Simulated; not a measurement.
**Simulated STM of Hf2CS2 MXene, 3 layers, AB**

Aim: Tersoff-Hamann images and vacuum spectra of Hf2CS2 MXene, 3 layers, AB.

Method: plane-wave DFT, PBE-D4, built-in PAW, in the first sound run; inputs show where later runs differ.

## (1) The starting structure

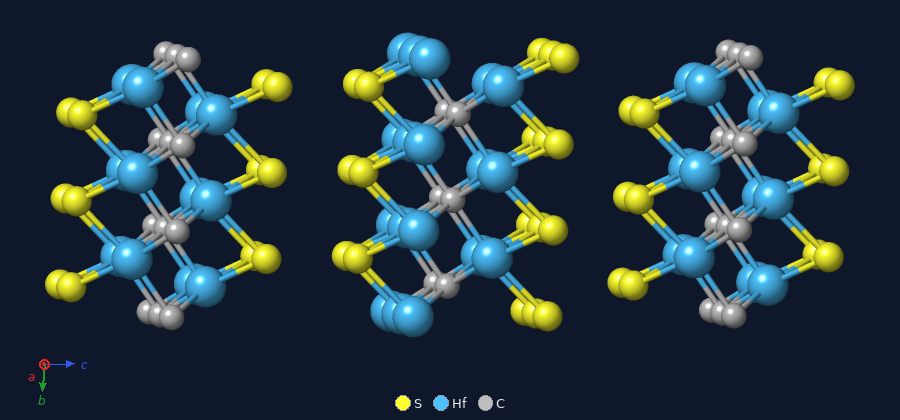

Start, viewed from the side, with the c axis across the page; sulfur yellow, hafnium blue, carbon light grey. 2×3×1 cells are drawn. Bonds to atoms that aren't drawn are left out. Some periodic images of atoms are drawn too.

The cell holds 15 atoms: 6 S, 6 Hf and 3 C. Its edges and angles: a = 3.289 Å, b = 3.289 Å, c = 80.361 Å, α = 90.0°, β = 90.0°, γ = 120.0°. Vacuum lies along c.

As a file:

```cif
data_structure
_symmetry_space_group_name_H-M 'P 1'
_symmetry_Int_Tables_number 1
_cell_length_a 3.2890
_cell_length_b 3.2890
_cell_length_c 80.3609
_cell_angle_alpha 90.000
_cell_angle_beta 90.000
_cell_angle_gamma 120.000
_cell_volume 752.84
loop_
_atom_site_label
_atom_site_type_symbol
_atom_site_fract_x
_atom_site_fract_y
_atom_site_fract_z
_atom_site_occupancy
S1 S 0.33333 0.66667 0.34656 1
Hf2 Hf 0.66667 0.33333 0.36911 1
C3 C 0.00000 0.00000 0.38526 1
Hf4 Hf 0.33333 0.66667 0.40141 1
S5 S 0.66667 0.33333 0.42397 1
S6 S 0.66667 0.33333 0.46130 1
Hf7 Hf 0.00000 0.00000 0.48385 1
C8 C 0.33333 0.66667 0.50000 1
Hf9 Hf 0.66667 0.33333 0.51615 1
S10 S 0.00000 0.00000 0.53870 1
S11 S 0.33333 0.66667 0.57603 1
Hf12 Hf 0.66667 0.33333 0.59859 1
C13 C 0.00000 0.00000 0.61474 1
Hf14 Hf 0.33333 0.66667 0.63089 1
S15 S 0.66667 0.33333 0.65344 1
```

## (2) Relaxation

The starting cell is a guess, so the in-plane lattice and the atoms are relaxed first, with the slab cut off from its images along the normal.

Input file input.yaml:

```yaml
crystal:
  lattice:
    - [3.289, 0.0, 0.0]
    - [-1.6445, 2.848357553, 0.0]
    - [0.0, 0.0, 80.3608955895]
  atoms:
    - { symbol: S, position: [0.3333333333, 0.6666666667, 0.3465615931] }
    - { symbol: Hf, position: [0.6666666667, 0.3333333333, 0.3691148197] }
    - { symbol: C, position: [0.0, 0.0, 0.3852638654] }
    - { symbol: Hf, position: [0.3333333333, 0.6666666667, 0.4014129111] }
    - { symbol: S, position: [0.6666666667, 0.3333333333, 0.4239661377] }
    - { symbol: S, position: [0.6666666667, 0.3333333333, 0.4612977277] }
    - { symbol: Hf, position: [0.0, 0.0, 0.4838509543] }
    - { symbol: C, position: [0.3333333333, 0.6666666667, 0.5] }
    - { symbol: Hf, position: [0.6666666667, 0.3333333333, 0.5161490457] }
    - { symbol: S, position: [0.0, 0.0, 0.5387022723] }
    - { symbol: S, position: [0.3333333333, 0.6666666667, 0.5760338623] }
    - { symbol: Hf, position: [0.6666666667, 0.3333333333, 0.5985870889] }
    - { symbol: C, position: [0.0, 0.0, 0.6147361346] }
    - { symbol: Hf, position: [0.3333333333, 0.6666666667, 0.6308851803] }
    - { symbol: S, position: [0.6666666667, 0.3333333333, 0.6534384069] }
  periodic: [true, true, false]
kpoints:
  mp_grid: { grid: [10, 10, 1] }
hamiltonian:
  xc: pbe
  dispersion: d4
scf:
  occupations: { method: fermi_dirac, width: 0.05 }
  convergence: { dr2_threshold: 1.0e-09 }
relax:
  f_tol: 0.015
  max_steps: 90
  cell: {}
output:
  write_potential: true
  write_density: true
  volumetric_format: npy
```

On the command line:

```
$ dft run input.yaml --threads 4 --pin off --max-ram 6144MiB --backend cpu --events-out ev --progress --plain --runs-dir out
```

Numbers of over 12 decimals in the logs are rounded to 6 here.

Output:

```text
Warning: relax.cell: scf.convergence.dr2_threshold = 1e-9 eV is looser than the 1.24856655893e-10 eV advised for a relaxation that steers and ends on the stress (1e-10 eV for each atom of the cell: 15, times the square of relax.cell.stress_2d_tol = 0.05 N/m over 34.7 Å (the atoms' height at the walk's start and 5 Å past either face), 1.443e-2 GPa, over a crystal's default 0.05). What an SCF threshold leaves in a stress goes as its square root, and in the free energy as the threshold itself, and one threshold admits the most on a small cell: [figures from the program's tests cut] Set scf.convergence.dr2_threshold to 1.24856655893e-10 eV or tighter. [rest of the remark cut]
Engine: dft, aarch64-unknown-linux-gnu
Pseudopotentials: kind: paw
Pseudopotential: S, paw, valence charge 6, recommended cutoff 420 eV (normal), S.paw
Pseudopotential: Hf, paw, valence charge 26, recommended cutoff 420 eV (normal), Hf.paw
Pseudopotential: C, paw, valence charge 4, recommended cutoff 420 eV (normal), C.paw
Functional definition: PBE
  parameter kappa = 0.804
  parameter beta = 0.066725
  exchange = pbe_x(kappa = kappa, mu = beta*pi^2/3)
  correlation = pbe_c(beta = beta)
Crystal: 15 atoms, lattice volume = 752.841 Å³
Basis set: ecut = 420 eV, 14981 PW (Γ), exchange–correlation on 48×48×1080 points (8 copies of the dense FFT grid, shifted against one another)
Bands: 123, of which v1, the nominal top of the filled ones, is band 102 counted from 1 (101 counted from 0)
Symmetry: 6 space group operations
Space group: P3m1 (ITA 156), of the structure as read, at distance tolerance 9.1e-5 Å
k-points: 14 of 100 (time reversal used)
Non-local potential: S, projectors of the file, l = 0: 2, l = 1: 2, l = 2: 2
Non-local potential: Hf, projectors of the file, l = 0: 3, l = 1: 2, l = 2: 2, l = 3: 3
Non-local potential: C, projectors of the file, l = 0: 2, l = 1: 2, l = 2: 1
PAW form: soft (Blöchl's): semilocal exchange-correlation on the pseudo side does not see the compensation charge
PAW one-centre angular grid: S, 110 points (default); XC on 64 Gauss nodes
PAW one-centre angular grid: Hf, 590 points (default); XC on 64 Gauss nodes
PAW one-centre angular grid: C, 110 points (default); XC on 64 Gauss nodes
Initial density: superposition of atomic densities (neutral atoms: chi_scale 0, normalization atom), corrected by the library's trained network
Initial wavefunctions: pseudopotential atomic-orbital guess
Functional: x = pbe(κ = 0.804, μ = 0.219515), c = pbe(β = 0.066725)
SCF iter   1: F=—  HF=-100513.469234 eV  |F-HF|=—  |Δ(HF+E_count)|=         —  Δρ=2.30e-3  dr2=1.70e-1  ethr=1.77e-3  ⟨swp⟩=10.9  Hψ=10106  notcnv=0  defer=101
preconditioner: auto → LDOS  [metal: Δε(μ)=0.025 eV  Ē_g=16.178 eV  σ=0.050 eV  W_gap=0.12  n_scr=56 (ndim 8)  ℏωp=18.8 eV  f_vac=0.654  D(μ)=4.63/eV (n_scr^D=26)  β→1.0]
SCF iter   2: F=—  HF=-100513.478749 eV  |F-HF|=—  |Δ(HF+E_count)|=   9.51e-3  Δρ=2.25e-3  dr2=7.68e-2  ethr=8.32e-5  ⟨swp⟩=3.7  Hψ=4289  notcnv=0  defer=172
SCF iter   3: F=—  HF=-100513.460827 eV  |F-HF|=—  |Δ(HF+E_count)|=   1.79e-2  Δρ=3.96e-4  dr2=4.02e-3  ethr=3.77e-5  ⟨swp⟩=3.4  Hψ=3838  notcnv=0  defer=172
SCF iter   4: F=—  HF=-100513.460356 eV  |F-HF|=—  |Δ(HF+E_count)|=   4.71e-4  Δρ=1.14e-4  dr2=3.64e-4  ethr=1.97e-6  ⟨swp⟩=3.9  Hψ=4060  notcnv=0  defer=172
SCF iter   5: F=—  HF=-100513.460396 eV  |F-HF|=—  |Δ(HF+E_count)|=   3.98e-5  Δρ=3.18e-5  dr2=1.64e-5  ethr=1.79e-7  ⟨swp⟩=3.0  Hψ=3594  notcnv=0  defer=172
SCF iter   6: F=—  HF=-100513.460368 eV  |F-HF|=—  |Δ(HF+E_count)|=   2.82e-5  Δρ=9.90e-6  dr2=1.21e-6  ethr=8.02e-9  ⟨swp⟩=3.4  Hψ=4226  notcnv=0  defer=172
SCF iter   7: F=—  HF=-100513.460369 eV  |F-HF|=—  |Δ(HF+E_count)|=   9.46e-7  Δρ=3.16e-6  dr2=9.43e-8  ethr=5.91e-10  ⟨swp⟩=3.6  Hψ=4299  notcnv=0  defer=172
SCF iter   8: F=—  HF=-100513.460369 eV  |F-HF|=—  |Δ(HF+E_count)|=   2.04e-7  Δρ=1.03e-6  dr2=9.00e-9  ethr=4.62e-11  ⟨swp⟩=3.1  Hψ=4093  notcnv=0  defer=172
SCF iter   9: F=-100513.460369 eV  HF=-100513.460369 eV  |F-HF|=3.70e-9  |Δ(HF+E_count)|=   4.30e-8  Δρ=2.70e-7  dr2=8.53e-10  ethr=1.00e-12  ⟨swp⟩=14.5  Hψ=19231  notcnv=0
SCF 1 converged in 9 iterations: F = -100513.460369 eV  dr2 = 8.53e-10
  greatest PAW one-centre occupation: 0.998 electrons in one spin orbital (limit 2), on the Hf atom at site 13 (counted from 0), in its partial waves of l = 0
relax step   1: F+E_penalty+E_count = -100513.46036908 eV  Δ(F+E_penalty+E_count) = +0.000e0 eV  max|allowed force component| = 2.145e0 eV/Å  Δτ_max = 0.0000 Å  P = +13.388 N/m  Ω = 752.841 Å³  fix = [c, alpha, beta]  reactions: c +0.000 N/m  (9 SCF iters, accepted)
Crystal: 15 atoms, lattice volume = 779.989 Å³
Basis set: ecut = 420 eV, 15413 PW (Γ), exchange–correlation on 48×48×1080 points (8 copies of the dense FFT grid, shifted against one another)
Initial density: handed on by an earlier stage of this run
Initial wavefunctions: those handed on with the density
iter 1 solved again at ethr=3.42e-4 eV; its pass at ethr=3.10e-3 eV (dr2=6.98e-1 eV) is discarded
SCF iter   1: F=—  HF=-100515.198646 eV  |F-HF|=—  |Δ(HF+E_count)|=         —  Δρ=7.36e-3  dr2=7.15e-1  ethr=3.42e-4  ⟨swp⟩=5.6  Hψ=11008  notcnv=0  defer=7
preconditioner: auto → LDOS  [insulator: Δε(μ)=0.202 eV  Ē_g=16.328 eV  σ=0.050 eV  W_gap=0.60  n_scr=96 (ndim 8)  ℏωp=18.4 eV  f_vac=0.665  D(μ)=1.28/eV (n_scr^D=12)  ε∞_Penn≈2.3  β→1.0]
SCF iter   2: F=—  HF=-100515.544632 eV  |F-HF|=—  |Δ(HF+E_count)|=   3.46e-1  Δρ=1.20e-2  dr2=2.22e0  ethr=3.42e-4  ⟨swp⟩=5.6  Hψ=4654  notcnv=0  defer=5  recentre
SCF iter   3: F=—  HF=-100515.039743 eV  |F-HF|=—  |Δ(HF+E_count)|=   5.05e-1  Δρ=2.30e-3  dr2=6.04e-2  ethr=3.42e-4  ⟨swp⟩=4.4  Hψ=3734  notcnv=0  defer=168
SCF iter   4: F=—  HF=-100515.032737 eV  |F-HF|=—  |Δ(HF+E_count)|=   7.01e-3  Δρ=6.02e-4  dr2=5.87e-3  ethr=2.96e-5  ⟨swp⟩=3.1  Hψ=3594  notcnv=0  defer=168
SCF iter   5: F=—  HF=-100515.032150 eV  |F-HF|=—  |Δ(HF+E_count)|=   5.87e-4  Δρ=1.83e-4  dr2=4.41e-4  ethr=2.88e-6  ⟨swp⟩=3.1  Hψ=3441  notcnv=0  defer=168
SCF iter   6: F=—  HF=-100515.032135 eV  |F-HF|=—  |Δ(HF+E_count)|=   1.48e-5  Δρ=7.29e-5  dr2=9.03e-5  ethr=2.16e-7  ⟨swp⟩=3.3  Hψ=3731  notcnv=0  defer=168
SCF iter   7: F=—  HF=-100515.031944 eV  |F-HF|=—  |Δ(HF+E_count)|=   1.91e-4  Δρ=2.28e-5  dr2=4.93e-6  ethr=4.43e-8  ⟨swp⟩=3.4  Hψ=3456  notcnv=0  defer=168
SCF iter   8: F=—  HF=-100515.031892 eV  |F-HF|=—  |Δ(HF+E_count)|=   5.24e-5  Δρ=1.12e-5  dr2=2.17e-6  ethr=2.42e-9  ⟨swp⟩=3.5  Hψ=4177  notcnv=0  defer=168
[...]
relax step  11: F+E_penalty+E_count = -100515.33241314 eV  Δ(F+E_penalty+E_count) = -1.464e-2 eV  max|allowed force component| = 1.171e-2 eV/Å  Δτ_max = 0.0000 Å  P = +0.150 N/m  Ω = 811.919 Å³  fix = [c, alpha, beta]  reactions: c +0.000 N/m  stress off target by 1.50e-1 N/m on what of the cell is left free  SCF on the basis re-selected at this cell (its energy is not comparable with the rows above)  (7 SCF iters)
relax step  12: F+E_penalty+E_count = -100515.33237150 eV  Δ(F+E_penalty+E_count) = +4.163e-5 eV  max|allowed force component| = 4.322e-3 eV/Å  Δτ_max = 0.0032 Å  P = -0.036 N/m  Ω = 812.410 Å³  energy of the carried Pulay correction = -7.974e-5 eV  fix = [c, alpha, beta]  reactions: c -0.000 N/m  (7 SCF iters, accepted)
iter 1 solved again at ethr=8.92e-7 eV; its pass at ethr=3.10e-3 eV (dr2=1.82e-3 eV) is discarded
SCF iter   1: F=—  HF=-100515.332674 eV  |F-HF|=—  |Δ(HF+E_count)|=         —  Δρ=4.21e-6  dr2=2.09e-7  ethr=8.92e-7  ⟨swp⟩=5.4  Hψ=17600  notcnv=0
eigensolver tolerance schedule: the retry pair's looser diagonalisation over-reported the residual by 8699.19 of it (diagonalisation noise at an unbounded share of the residual, at the tolerance the schedule requests for it); recorded, not acted on — ethr = c·dr2/N_el stays at c = 1.0e-1
preconditioner: auto → LDOS  [metal: Δε(μ)=0.035 eV  Ē_g=16.277 eV  σ=0.050 eV  W_gap=0.17  n_scr=120 (ndim 8)  ℏωp=18.1 eV  f_vac=0.674  D(μ)=3.49/eV (n_scr^D=22)  β→1.0]
SCF iter   2: F=—  HF=-100515.332443 eV  |F-HF|=—  |Δ(HF+E_count)|=   2.30e-4  Δρ=7.46e-6  dr2=9.84e-7  ethr=1.03e-10  ⟨swp⟩=6.6  Hψ=8260  notcnv=0
SCF iter   3: F=—  HF=-100515.332443 eV  |F-HF|=—  |Δ(HF+E_count)|=   1.77e-7  Δρ=2.69e-6  dr2=7.57e-8  ethr=1.03e-10  ⟨swp⟩=3.1  Hψ=3245  notcnv=0
SCF iter   4: F=—  HF=-100515.332443 eV  |F-HF|=—  |Δ(HF+E_count)|=   1.05e-7  Δρ=1.89e-6  dr2=4.27e-8  ethr=3.71e-11  ⟨swp⟩=1.9  Hψ=2697  notcnv=0
SCF iter   5: F=—  HF=-100515.332443 eV  |F-HF|=—  |Δ(HF+E_count)|=   7.28e-8  Δρ=3.22e-7  dr2=1.02e-9  ethr=2.09e-11  ⟨swp⟩=2.7  Hψ=2630  notcnv=0
SCF iter   6: F=—  HF=-100515.332443 eV  |F-HF|=—  |Δ(HF+E_count)|=   1.77e-8  Δρ=4.26e-7  dr2=2.38e-9  ethr=1.00e-12  ⟨swp⟩=17.2  Hψ=16836  notcnv=0
SCF iter   7: F=-100515.332443 eV  HF=-100515.332443 eV  |F-HF|=4.80e-10  |Δ(HF+E_count)|=   5.37e-9  Δρ=2.16e-7  dr2=5.53e-10  ethr=1.00e-12  ⟨swp⟩=8.3  Hψ=12759  notcnv=0
SCF 13 converged in 7 iterations: F = -100515.332443 eV  dr2 = 5.53e-10
relax step  13: F+E_penalty+E_count = -100515.33244324 eV  Δ(F+E_penalty+E_count) = -7.174e-5 eV  max|allowed force component| = 4.331e-3 eV/Å  Δτ_max = 0.0000 Å  P = -0.035 N/m  Ω = 812.410 Å³  fix = [c, alpha, beta]  reactions: c -0.000 N/m  stress off target by 3.55e-2 N/m on what of the cell is left free  SCF on the basis re-selected at this cell (its energy is not comparable with the rows above)  (7 SCF iters)
basis re-selected at this cell: Δ(F+E_penalty+E_count) = -7.174e-5 eV, ΔP = +0.000 N/m vs the last step (what re-selecting the basis moved, of the pressure what is left beyond the Pulay correction that the steps carried, after the strain that the cell walked since its last selection, with what the two solves' SCF thresholds leave and, on support functions, any second-order correction that the steps lacked; it is no m [...]
WARN: The output density's exchange-correlation potential varies sharply where the density is thin. Do not read a vacuum level from v_tot or v_xc, or from such a field of the output density. On a cell that repeats whose density bears no net charge and no dipole along the vacuum's axis use v_es (v_loc + v_h of the components); under efield.dipole_correction with no amplitude use v_es + v_field, which holds any externa [...]
SCF converged after 7 iterations
Free energy (F): -100515.332443 eV
Harris-Foulkes:  -100515.332443 eV  (|F-HF|=4.80e-10)
Internal energy: -100515.305299 eV  (E = F + TS)
E sigma→0 (E₀):  -100515.318871 eV
Entropy (-TS):   -0.027144 eV (-1.810 meV/atom)
Fermi energy:    -6.174459 eV
--- Per-component energies (eV) ---
  E_band       = -4386.585796
  E_kinetic    = 3439.941356
  E_local      = -4362717.439813  (includes V_loc(G=0)·N_el)
  E_nonlocal   = -7211.226892
  E_hartree    = 2177956.943661
  E_xc         = -2530.003615
  E_vxc        = -2304.605007  (∫ρ·V_xc dr)
  E_paw        = -45462.844317  (= ΣΔE_a)
  E_vpaw       = 8492.863231  (= ΣTr[D̂ρ^β])
  E_aug_tail   = 0.000021  (compensation charges beyond the density's cutoff)
  E_ewald      = 2136013.105181
  E_disp       = -3.780882  (pairwise vdW)
  E_smearing   = -0.027144  (= −TS)
  E_closure    = 0.000000  (closes the sum)
  Σ components = -100515.332443   (vs F -100515.332443, Δ=0.00e0)
--- Forces (eV/Å), atoms counted from 1 ---
  atom   1  S     -0.00000000     0.00000000     0.00102393
  atom   2  Hf     0.00000000    -0.00000000    -0.00096939
  atom   3  C      0.00000000    -0.00000000    -0.00127291
  atom   4  Hf    -0.00000000     0.00000000     0.00155204
  atom   5  S      0.00000000    -0.00000000    -0.00011997
  atom   6  S     -0.00000000     0.00000000    -0.00070312
  atom   7  Hf     0.00000000    -0.00000000    -0.00032178
  atom   8  C      0.00000000    -0.00000000     0.00414237
  atom   9  Hf    -0.00000000     0.00000000     0.00052465
  atom  10  S      0.00000000    -0.00000000    -0.00433137
  atom  11  S     -0.00000000     0.00000000    -0.00023187
  atom  12  Hf     0.00000000    -0.00000000     0.00076400
  atom  13  C     -0.00000000     0.00000000     0.00027343
  atom  14  Hf    -0.00000000     0.00000000     0.00095497
  atom  15  S      0.00000000    -0.00000000    -0.00129098
  max |Σ_I F_I| component: 6.00e-6 eV/Å
--- 2D stress c σ (N/m, compression-positive) ---
       -0.035477      -0.000000       0.000000
        0.000000      -0.035477       0.000000
        0.000000       0.000000      -0.000000
  P = ½ c Tr σ = -0.0355 N/m
--- Band table (eV; the first three rows and the last of 14) ---
  k-point 0: bands = [... 98 lower, -5.6971, -5.6971, -5.6717, -5.6717, -4.5825, -4.5825, -4.5456, -4.5456, ... 17 higher]
  k-point 1: bands = [... 98 lower, -6.2427, -6.1565, -6.1378, -6.1106, -4.7657, -4.7115, -4.6911, -4.1311, ... 17 higher]
  k-point 2: bands = [... 98 lower, -6.6820, -6.6813, -6.6655, -6.4832, -5.4265, -5.3415, -5.2748, -3.5216, ... 17 higher]
  k-point 13: bands = [... 98 lower, -8.2280, -8.1686, -8.0587, -7.8044, -3.7419, -3.6925, -3.6021, -3.5857, ... 17 higher]
  the weakly bound empty levels are not read free of the cell's end (no_gap_told)
--- Relaxed structure (11 steps of the walk, 10 accepted, 2 SCFs on fresh bases) ---
  F+E_penalty+E_count = -100515.33244324 eV   max|allowed force component| = 4.331e-3 eV/Å   (the final SCF, on the basis selected at the relaxed cell)
  cell:  # Å, volume = 812.4104 Å³
    - [3.416646, 0.0, 0]
    - [-1.708323, 2.958903, 0]
    - [0, 0, 80.3608955895]
  atoms:
    - { symbol: S, position: [0.333333, 0.666667, 0.353856] }
    - { symbol: Hf, position: [0.666667, 0.333333, 0.373231] }
    - { symbol: C, position: [-2.369281839887089e-18, -1.396436878936287e-17, 0.389612] }
    - { symbol: Hf, position: [0.333333, 0.666667, 0.405968] }
    - { symbol: S, position: [0.666667, 0.333333, 0.425323] }
    - { symbol: S, position: [0.666667, 0.333333, 0.466608] }
    - { symbol: Hf, position: [-1.0766720292674128e-17, -1.63636369187306e-17, 0.485901] }
    - { symbol: C, position: [0.333333, 0.666667, 0.502263] }
    - { symbol: Hf, position: [0.666667, 0.333333, 0.518603] }
    - { symbol: S, position: [-2.1110135450323426e-17, -1.9318898392344693e-17, 0.537922] }
    - { symbol: S, position: [0.333333, 0.666667, 0.572432] }
    - { symbol: Hf, position: [0.666667, 0.333333, 0.591790] }
    - { symbol: C, position: [-4.2418674845339825e-17, -2.5407052505206516e-17, 0.608124] }
    - { symbol: Hf, position: [0.333333, 0.666667, 0.624503] }
    - { symbol: S, position: [0.666667, 0.333333, 0.643865] }
```

Run time: 13 min. Hardware: 4 threads of Arm Neoverse V1, shared host; peak memory 2.6 GiB.

Step by step:

| step | energy less that of the first step (eV) | largest force component (eV/Å) | volume (Å³) |
| --- | --- | --- | --- |
| 1 | 0.0000 | 2.1450 | 752.84 |
| 2 | -1.5715 | 0.8867 | 779.99 |
| 3 | -1.1849 | 1.8174 | 838.74 |
| 4 | -1.8035 | 0.0545 | 809.24 |
| 5 | -1.8200 | 0.0315 | 809.58 |
| 6 | -1.8408 | 0.0235 | 809.91 |
| 7 | -1.8542 | 0.0487 | 811.07 |
| 8 | -1.8572 | 0.0345 | 811.93 |
| 9 | -1.8573 | 0.0325 | 812.03 |
| 10 | -1.8574 | 0.0127 | 811.92 |
| 11* | -1.8720 | 0.0117 | 811.92 |
| 12 | -1.8720 | 0.0043 | 812.41 |
| 13* | -1.8721 | 0.0043 | 812.41 |

Relaxation steps marked * repeat the geometry before them on a plane-wave basis chosen anew for their cell, so energy and pressure can jump there. Relaxation step 3 was tried and not accepted.

Forces are held to the 6 operations that the run works with; a distortion that breaks them can't arise in this run.

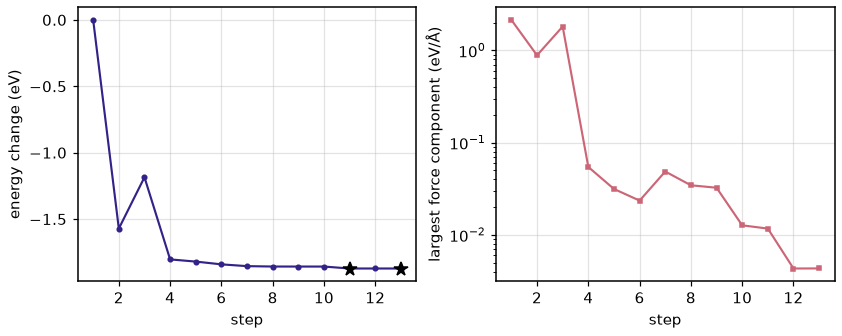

Energy and largest force along the relaxation. Stars mark steps on a basis chosen anew.

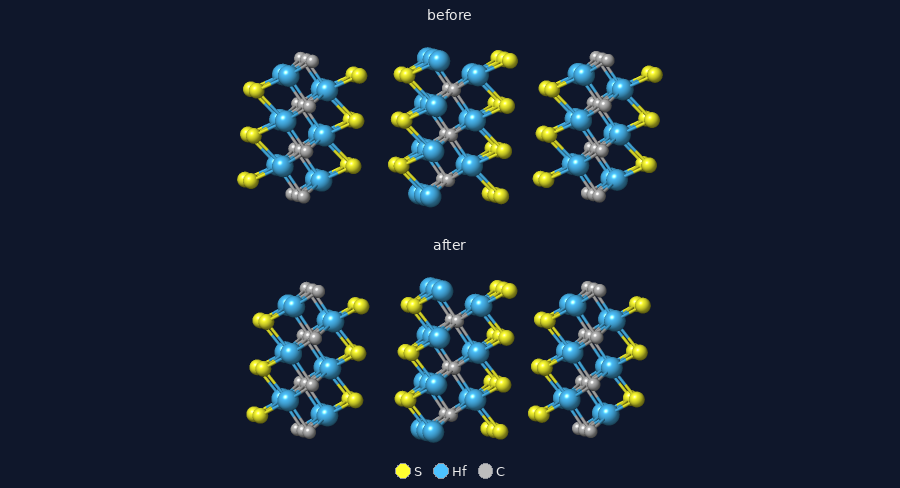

Before and after, at one scale. Bonds to atoms that aren't drawn are left out.

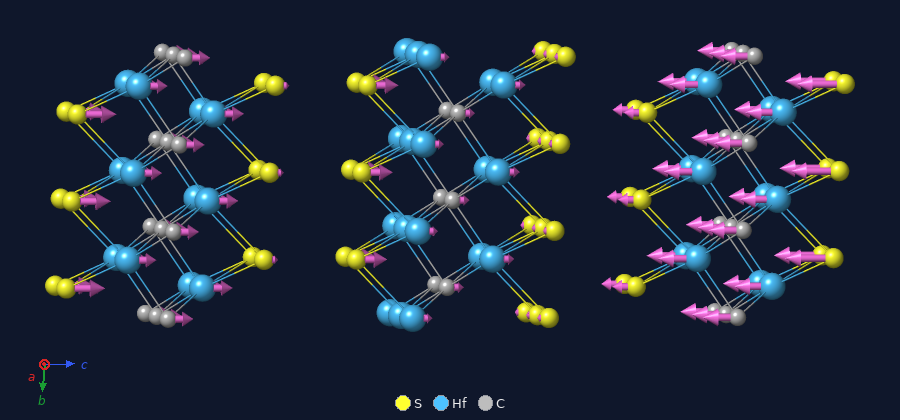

Displacements in the relaxation, exaggerated, measured against the changing cell; the longest in the cell stands for 0.77 Å. Bonds to atoms that aren't drawn are left out. 2×3×1 cells are drawn. Some periodic images of atoms are drawn too.

| cell as run | before | after | change |
| --- | --- | --- | --- |
| a (Å) | 3.289 | 3.417 | +3.9 % |
| b (Å) | 3.289 | 3.417 | +3.9 % |

The atoms that moved most (Å, along periodic axes as changes of fractional coordinates times the final cell, across vacuum about the mean position):

| atom | dx | dy | dz | length |
| --- | --- | --- | --- | --- |
| S15 | 0.000 | 0.000 | -0.769 | 0.769 |
| S1 | 0.000 | 0.000 | 0.586 | 0.586 |
| Hf12 | 0.000 | 0.000 | -0.546 | 0.546 |
| C13 | 0.000 | 0.000 | -0.531 | 0.531 |
| Hf14 | 0.000 | 0.000 | -0.513 | 0.513 |
| S6 | 0.000 | 0.000 | 0.427 | 0.427 |
| Hf4 | 0.000 | 0.000 | 0.366 | 0.366 |
| C3 | 0.000 | 0.000 | 0.349 | 0.349 |

This step gave:

```yaml
energy_at_zero_smearing: -100515.3189 eV
```

The lattice constant a goes from 3.289 to 3.417 Å.

(Continued in part 2 of 3.)

[Logs are printed without paths, hosts, clocks, repeated set-up lines and the standing remarks that a program may print on its own settings, such as how far it seeks lower states.]

[Hosts, paths, dates, database ids (printed as entryN), source tags and the programs' standing remarks are cut or masked in the printed files.]
